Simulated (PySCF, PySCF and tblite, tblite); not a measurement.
# C₆H₁₄O: conformers and averaged spectra

Which conformers does C₆H₁₄O (`CCOC(C)(C)C`) populate, and what do their averaged NMR parameters look like?

Programs: PySCF 2.14.0 with density-fitted response routines of our own, and tblite 0.8.0. All values are computed, except where a source is named. Atoms count from 0 throughout.

### 1 The molecule as given

21 atoms, charge 0, multiplicity 1; geometry from: MMFF94s geometry.

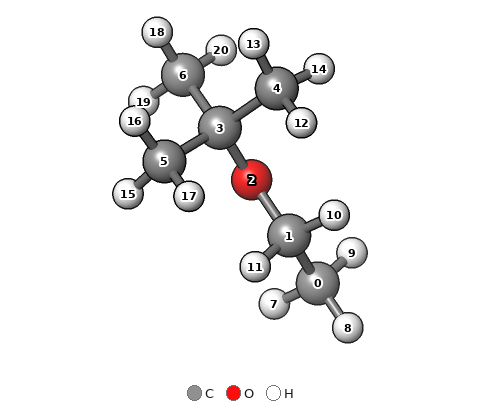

The starting geometry (carbon grey, oxygen red, hydrogen white), atoms numbered.

### 2 GFN2-xTB relaxation, conformer 1

What the job is given:

```
{"job": {"xc": "GFN2-xTB", "basis": "xTB", "kind": "relax"}, "charge": 0, "multiplicity": 1}
C      2.927900     0.025300     0.129600
C      1.505400    -0.453000     0.407200
O      0.610200     0.443900    -0.196400
C     -0.800700     0.179100    -0.059600
C     -1.232400     0.216800     1.426900
C     -1.186900    -1.169700    -0.692100
C     -1.510500     1.303800    -0.814400
H      3.105700     0.078300    -0.944500
H      3.665500    -0.638700     0.585600
H      3.060800     1.039600     0.525500
H      1.351100    -0.484300     1.497400
H      1.385300    -1.467200     0.008800
H     -0.827300    -0.623300     1.996100
H     -2.317400     0.179700     1.515300
H     -0.872000     1.141000     1.905300
H     -0.786900    -1.242400    -1.695500
H     -2.267800    -1.294700    -0.725800
H     -0.774000    -2.019800    -0.125900
H     -2.601200     1.200800    -0.762400
H     -1.200600     1.316000    -1.857300
H     -1.243400     2.285700    -0.392800
```

Run with:

```bash
> OMP_NUM_THREADS=1 python ens_run.py task.json out
```

This one command runs the whole study; its stages follow in the order run.

Standard output:

```text
step      E/eV     max force
  0    -654.52538    0.592
  1    -654.54801    0.224
  2    -654.55333    0.154
  3    -654.55759    0.148
  4    -654.56079    0.123
  5    -654.56305    0.111
  6    -654.56436    0.074
  7    -654.56522    0.062
  8    -654.56582    0.049
  9    -654.56625    0.040
 10    -654.56654    0.035
 11    -654.56654    0.035
 12    -654.56666    0.027
 13    -654.56692    0.025
 14    -654.56703    0.033
 15    -654.56736    0.054
 16    -654.56766    0.051
 17    -654.56797    0.032
 18    -654.56819    0.032
 19    -654.56840    0.043
 20    -654.56866    0.059
 21    -654.56899    0.059
 22    -654.56935    0.042
 23    -654.56967    0.034
 24    -654.56989    0.027
 25    -654.57000    0.021
 26    -654.57006    0.016
 27    -654.57010    0.015
 28    -654.57014    0.015
 29    -654.57019    0.017
 30    -654.57024    0.014
 31    -654.57026    0.008
 32    -654.57028    0.007
 33    -654.57029    0.007
 34    -654.57029    0.005
 35    -654.57030    0.004
 36    -654.57030    0.005
 37    -654.57031    0.007
 38    -654.57032    0.009
 39    -654.57033    0.007
 40    -654.57034    0.004
```

Hardware: 1 thread of Arm Neoverse V1, shared host.

Gain 0.045 eV; displacement 0.04 Å root mean square.

**GFN2-xTB relaxation, conformer 2**

What the job is given:

```
{"job": {"xc": "GFN2-xTB", "basis": "xTB", "kind": "relax"}, "charge": 0, "multiplicity": 1}
C      2.395400     0.390800     0.199300
C      1.520800    -0.747400     0.684500
O      0.215400    -0.372200     1.063200
C     -0.756700    -0.022700     0.043500
C     -0.669300    -0.891800    -1.206600
C     -0.675100     1.460800    -0.293300
C     -2.117800    -0.282500     0.715100
H      2.271200     1.284200     0.835300
H      2.130000     0.667800    -0.822800
H      3.437800     0.102100     0.201100
H      1.981200    -1.144500     1.608100
H      1.513000    -1.588000    -0.013700
H      0.253800    -0.700200    -1.755400
H     -1.497100    -0.684200    -1.897600
H     -0.687100    -1.948500    -0.963600
H      0.222000     1.699600    -0.858500
H     -0.625800     2.072900     0.623200
H     -1.533600     1.779700    -0.884100
H     -2.213300    -1.333100     1.023800
H     -2.947100    -0.039400     0.058300
H     -2.226500     0.313600     1.639600
```

Standard output:

```text
step      E/eV     max force
  0    -654.44483    0.845
  1    -654.48757    0.306
  2    -654.49548    0.272
  3    -654.50446    0.210
  4    -654.50959    0.194
  5    -654.51282    0.125
  6    -654.51430    0.074
  7    -654.51526    0.077
  8    -654.51589    0.064
  9    -654.51627    0.047
 10    -654.51648    0.032
 11    -654.51648    0.032
 12    -654.51657    0.028
 13    -654.51680    0.024
 14    -654.51688    0.028
 15    -654.51712    0.033
 16    -654.51734    0.041
 17    -654.51761    0.043
 18    -654.51779    0.039
 19    -654.51794    0.032
 20    -654.51810    0.035
 21    -654.51827    0.037
 22    -654.51841    0.031
 23    -654.51850    0.023
 24    -654.51856    0.016
 25    -654.51862    0.019
 26    -654.51867    0.014
 27    -654.51871    0.015
 28    -654.51874    0.013
 29    -654.51877    0.013
 30    -654.51880    0.012
 31    -654.51882    0.010
 32    -654.51884    0.011
 33    -654.51885    0.010
 34    -654.51887    0.011
 35    -654.51889    0.009
 36    -654.51891    0.009
 37    -654.51892    0.010
 38    -654.51893    0.010
 39    -654.51894    0.008
 40    -654.51896    0.010
 41    -654.51897    0.009
 42    -654.51898    0.006
 43    -654.51898    0.007
 44    -654.51899    0.004
 45    -654.51899    0.005
 46    -654.51899    0.005
 47    -654.51900    0.005
 48    -654.51900    0.004
 49    -654.51900    0.004
```

Hardware: 1 thread of Arm Neoverse V1, shared host.

Gain 0.074 eV; displacement 0.04 Å root mean square.

### 3 Shieldings, conformer 1: mPW1PW91/pcSseg-1 in chloroform

What the job is given:

```
{"job": {"xc": "mPW1PW91", "basis": "pcSseg-1", "solvent": "chloroform", "kind": "nmr", "pop": true}, "charge": 0, "multiplicity": 1}
C      2.911275     0.061435     0.110219
C      1.512082    -0.455163     0.415023
O      0.593632     0.429955    -0.186241
C     -0.799567     0.163061    -0.042514
C     -1.242212     0.201992     1.426887
C     -1.194214    -1.179908    -0.672487
C     -1.470167     1.306800    -0.810725
H      3.064385     0.099625    -0.964687
H      3.656064    -0.592268     0.556123
H      3.029413     1.064657     0.510017
H      1.362999    -0.496232     1.503564
H      1.398464    -1.471848     0.012274
H     -0.865560    -0.657382     1.976979
H     -2.327282     0.191289     1.481415
H     -0.875878     1.110232     1.899836
H     -0.793139    -1.247266    -1.681132
H     -2.276961    -1.256817    -0.719675
H     -0.818828    -2.016386    -0.087423
H     -2.551495     1.211582    -0.773622
H     -1.143925     1.291070    -1.846780
H     -1.178006     2.258516    -0.376013
```

Standard output:

```text
coarse grid: 16288 points
cycle   1  E = -312.0305167873  dE =  5.432e-01  |g| = 6.680e-01  |ddm| = 3.702e+00
cycle   2  E = -311.9776042602  dE =  5.291e-02  |g| = 8.695e-01  |ddm| = 1.331e+00
cycle   3  E = -312.1236525300  dE = -1.460e-01  |g| = 1.112e-01  |ddm| = 8.630e-01
cycle   4  E = -312.1258667553  dE = -2.214e-03  |g| = 2.904e-02  |ddm| = 9.195e-02
cycle   5  E = -312.1260504544  dE = -1.837e-04  |g| = 2.725e-03  |ddm| = 2.429e-02
cycle   6  E = -312.1260517962  dE = -1.342e-06  |g| = 5.395e-04  |ddm| = 2.195e-03
final grid: 153664 points
cycle   7  E = -312.1840120761  dE = -7.310e-05  |g| = 9.982e-03  |ddm| = 3.732e-02
cycle   8  E = -312.1839976646  dE =  1.441e-05  |g| = 1.350e-02  |ddm| = 1.620e-02
cycle   9  E = -312.1840332689  dE = -3.560e-05  |g| = 1.399e-03  |ddm| = 9.401e-03
cycle  10  E = -312.1840336569  dE = -3.879e-07  |g| = 2.025e-04  |ddm| = 1.379e-03
cycle  11  E = -312.1840336656  dE = -8.726e-09  |g| = 4.572e-05  |ddm| = 2.494e-04
cycle  12  E = -312.1840336660  dE = -3.823e-10  |g| = 1.993e-05  |ddm| = 5.465e-05
converged SCF energy = -312.1840336660

GIAO shielding tensors (ppm)
atom      isotropic    diamagn.    paramagn.     s11        s22        s33       span
  0 C      167.559     247.157     -79.598    152.354    164.492    185.830     33.476
  1 C      125.634     246.533    -120.899    100.990    109.935    165.978     64.988
  2 O      248.148     403.070    -154.922    212.887    224.001    307.556     94.669
  3 C      111.229     240.312    -129.083     86.615     92.931    154.142     67.527
  4 C      159.209     250.386     -91.177    136.518    153.929    187.179     50.661
  5 C      159.183     250.548     -91.365    136.554    153.881    187.114     50.560
  6 C      152.397     248.710     -96.313    130.568    140.522    186.100     55.532
  7 H       30.445      30.088       0.357     26.360     28.926     36.049      9.689
  8 H       30.612      27.768       2.844     26.470     27.609     37.758     11.288
  9 H       30.448      29.986       0.462     26.364     28.931     36.050      9.687
 10 H       28.112      32.661      -4.549     22.546     29.341     32.449      9.903
 11 H       28.113      32.756      -4.643     22.545     29.341     32.453      9.909
 12 H       30.023      32.368      -2.345     26.241     28.871     34.958      8.717
 13 H       30.665      31.487      -0.822     27.161     28.504     36.330      9.169
 14 H       30.707      32.013      -1.306     27.615     27.905     36.602      8.987
 15 H       30.704      32.185      -1.481     27.612     27.905     36.595      8.983
 16 H       30.662      31.640      -0.978     27.161     28.501     36.324      9.164
 17 H       30.027      32.480      -2.453     26.249     28.872     34.959      8.710
 18 H       30.777      31.203      -0.425     27.154     28.352     36.825      9.671
 19 H       30.414      31.583      -1.168     27.190     28.282     35.771      8.581
 20 H       30.413      31.548      -1.135     27.188     28.280     35.771      8.583
```

Run time: 28 s. Hardware: 1 thread of Arm Neoverse V1, shared host; peak memory 1 GiB.

In short: HOMO -7.23 eV, LUMO 1.57 eV; dipole 1.58 D.

### 4 Single-point energy, conformer 1: PBE0/def2-SVP in chloroform

The job, as its differences from that of step 3:

```diff
@@ -1,2 +1,2 @@
-{"job": {"xc": "mPW1PW91", "basis": "pcSseg-1", "solvent": "chloroform", "kind": "nmr", "pop": true}, "charge": 0, "multiplicity": 1}
+{"job": {"xc": "PBE0", "basis": "def2-SVP", "solvent": "chloroform", "kind": "sp"}, "charge": 0, "multiplicity": 1}
 C      2.911275     0.061435     0.110219
```

Standard output:

```text
coarse grid: 16288 points
cycle   1  E = -311.5495318399  dE =  4.943e-01  |g| = 6.223e-01  |ddm| = 4.290e+00
cycle   2  E = -311.5070442566  dE =  4.249e-02  |g| = 7.946e-01  |ddm| = 1.578e+00
cycle   3  E = -311.6347174630  dE = -1.277e-01  |g| = 9.667e-02  |ddm| = 9.748e-01
cycle   4  E = -311.6364526916  dE = -1.735e-03  |g| = 2.815e-02  |ddm| = 1.014e-01
cycle   5  E = -311.6366339852  dE = -1.813e-04  |g| = 2.548e-03  |ddm| = 2.876e-02
cycle   6  E = -311.6366352553  dE = -1.270e-06  |g| = 5.468e-04  |ddm| = 2.727e-03
final grid: 153664 points
cycle   7  E = -311.6908257441  dE = -5.806e-05  |g| = 1.239e-02  |ddm| = 4.269e-02
cycle   8  E = -311.6908032929  dE =  2.245e-05  |g| = 1.655e-02  |ddm| = 2.450e-02
cycle   9  E = -311.6908603779  dE = -5.709e-05  |g| = 1.636e-03  |ddm| = 1.427e-02
cycle  10  E = -311.6908609550  dE = -5.771e-07  |g| = 1.657e-04  |ddm| = 1.985e-03
cycle  11  E = -311.6908609607  dE = -5.704e-09  |g| = 3.963e-05  |ddm| = 2.431e-04
cycle  12  E = -311.6908609610  dE = -2.962e-10  |g| = 1.960e-05  |ddm| = 6.200e-05
converged SCF energy = -311.6908609610
```

It took 11 s on 1 thread of Arm Neoverse V1, shared host; peak memory 0.79 GiB.

In short: HOMO -7.10 eV, LUMO 1.83 eV; dipole 1.48 D.

### 5 Shieldings, conformer 2: mPW1PW91/pcSseg-1 in chloroform

What the job is given:

```
{"job": {"xc": "mPW1PW91", "basis": "pcSseg-1", "solvent": "chloroform", "kind": "nmr", "pop": false}, "charge": 0, "multiplicity": 1}
C      2.408240     0.391985     0.197636
C      1.509965    -0.738287     0.702120
O      0.197633    -0.366835     1.050162
C     -0.765786    -0.025384     0.048703
C     -0.662317    -0.878825    -1.218215
C     -0.681212     1.465931    -0.311536
C     -2.111292    -0.296530     0.734630
H      2.298579     1.265727     0.834654
H      2.167729     0.669589    -0.825486
H      3.444633     0.064098     0.226244
H      1.917057    -1.117797     1.645125
H      1.512198    -1.564358    -0.021313
H      0.251092    -0.667820    -1.769421
H     -1.507000    -0.655971    -1.864505
H     -0.689413    -1.937155    -0.967550
H      0.195561     1.683430    -0.914033
H     -0.632044     2.056464     0.599638
H     -1.564330     1.760575    -0.872642
H     -2.185418    -1.348123     0.998067
H     -2.936995    -0.032831     0.080190
H     -2.175801     0.289060     1.647059
```

Standard output:

```text
coarse grid: 16288 points
cycle   1  E = -312.0263974664  dE =  5.440e-01  |g| = 6.665e-01  |ddm| = 3.715e+00
cycle   2  E = -311.9782642346  dE =  4.813e-02  |g| = 8.552e-01  |ddm| = 1.322e+00
cycle   3  E = -312.1188335224  dE = -1.406e-01  |g| = 1.121e-01  |ddm| = 8.584e-01
cycle   4  E = -312.1210736766  dE = -2.240e-03  |g| = 2.965e-02  |ddm| = 9.368e-02
cycle   5  E = -312.1212638473  dE = -1.902e-04  |g| = 3.624e-03  |ddm| = 2.626e-02
cycle   6  E = -312.1212662066  dE = -2.359e-06  |g| = 9.143e-04  |ddm| = 3.775e-03
final grid: 153664 points
cycle   7  E = -312.1790479726  dE = -6.853e-05  |g| = 1.021e-02  |ddm| = 4.008e-02
cycle   8  E = -312.1790313713  dE =  1.660e-05  |g| = 1.400e-02  |ddm| = 1.733e-02
cycle   9  E = -312.1790703280  dE = -3.896e-05  |g| = 1.382e-03  |ddm| = 9.923e-03
cycle  10  E = -312.1790707021  dE = -3.742e-07  |g| = 2.127e-04  |ddm| = 1.385e-03
cycle  11  E = -312.1790707113  dE = -9.204e-09  |g| = 5.993e-05  |ddm| = 2.696e-04
cycle  12  E = -312.1790707120  dE = -6.937e-10  |g| = 2.329e-05  |ddm| = 6.576e-05
converged SCF energy = -312.1790707120

GIAO shielding tensors (ppm)
atom      isotropic    diamagn.    paramagn.     s11        s22        s33       span
  0 C      165.280     250.630     -85.350    148.539    165.479    181.823     33.284
  1 C      122.390     243.425    -121.036     88.606    110.361    168.202     79.595
  2 O      250.422     402.281    -151.858    213.846    250.561    286.860     73.015
  3 C      110.752     241.112    -130.361     87.033     90.366    154.856     67.823
  4 C      160.865     251.185     -90.319    140.972    157.654    183.968     42.996
  5 C      153.155     250.504     -97.349    134.941    140.519    184.006     49.064
  6 C      151.361     248.655     -97.294    128.323    140.054    185.706     57.384
  7 H       30.549      31.095      -0.547     26.922     29.394     35.331      8.410
  8 H       30.229      32.401      -2.172     26.187     30.734     33.767      7.579
  9 H       30.760      28.425       2.336     26.647     27.489     38.146     11.499
 10 H       27.811      29.917      -2.106     21.748     27.677     34.008     12.260
 11 H       27.798      31.617      -3.819     23.223     27.941     32.232      9.009
 12 H       30.251      32.898      -2.647     26.251     29.455     35.047      8.796
 13 H       30.599      31.741      -1.142     27.257     28.411     36.130      8.872
 14 H       30.532      32.102      -1.570     27.419     27.673     36.503      9.084
 15 H       30.289      33.177      -2.887     26.477     30.019     34.373      7.896
 16 H       30.471      32.321      -1.851     27.624     28.228     35.561      7.937
 17 H       30.694      32.030      -1.336     26.823     28.544     36.714      9.890
 18 H       30.553      31.157      -0.603     27.093     28.475     36.092      8.999
 19 H       30.873      31.036      -0.163     27.275     28.457     36.887      9.612
 20 H       30.381      31.239      -0.858     27.045     28.363     35.735      8.691
```

Run time: 26 s. Hardware: 1 thread of Arm Neoverse V1, shared host; peak memory 1 GiB.

In short: HOMO -7.18 eV, LUMO 1.55 eV; dipole 1.64 D.

### 6 Single-point energy, conformer 2: PBE0/def2-SVP in chloroform

The job, as its differences from that of step 5:

```diff
@@ -1,2 +1,2 @@
-{"job": {"xc": "mPW1PW91", "basis": "pcSseg-1", "solvent": "chloroform", "kind": "nmr", "pop": false}, "charge": 0, "multiplicity": 1}
+{"job": {"xc": "PBE0", "basis": "def2-SVP", "solvent": "chloroform", "kind": "sp"}, "charge": 0, "multiplicity": 1}
 C      2.408240     0.391985     0.197636
```

Standard output:

```text
coarse grid: 16288 points
cycle   1  E = -311.5454758684  dE =  4.951e-01  |g| = 6.216e-01  |ddm| = 4.297e+00
cycle   2  E = -311.5072124864  dE =  3.826e-02  |g| = 7.813e-01  |ddm| = 1.638e+00
cycle   3  E = -311.6301497953  dE = -1.229e-01  |g| = 9.737e-02  |ddm| = 1.033e+00
cycle   4  E = -311.6318994367  dE = -1.750e-03  |g| = 2.871e-02  |ddm| = 1.041e-01
cycle   5  E = -311.6320868281  dE = -1.874e-04  |g| = 3.238e-03  |ddm| = 3.066e-02
cycle   6  E = -311.6320888807  dE = -2.053e-06  |g| = 6.970e-04  |ddm| = 4.266e-03
final grid: 153664 points
cycle   7  E = -311.6861829363  dE = -5.561e-05  |g| = 1.255e-02  |ddm| = 5.084e-02
cycle   8  E = -311.6861581935  dE =  2.474e-05  |g| = 1.692e-02  |ddm| = 2.532e-02
cycle   9  E = -311.6862187193  dE = -6.053e-05  |g| = 1.617e-03  |ddm| = 1.473e-02
cycle  10  E = -311.6862192729  dE = -5.535e-07  |g| = 1.880e-04  |ddm| = 2.083e-03
cycle  11  E = -311.6862192801  dE = -7.226e-09  |g| = 5.155e-05  |ddm| = 2.834e-04
cycle  12  E = -311.6862192806  dE = -5.105e-10  |g| = 2.358e-05  |ddm| = 7.704e-05
converged SCF energy = -311.6862192806
```

Wall time 11 s (1 thread of Arm Neoverse V1, shared host); peak memory 0.77 GiB.

Key values: HOMO -7.04 eV, LUMO 1.80 eV; dipole 1.55 D.

(Part 1 of 2 ends here.)
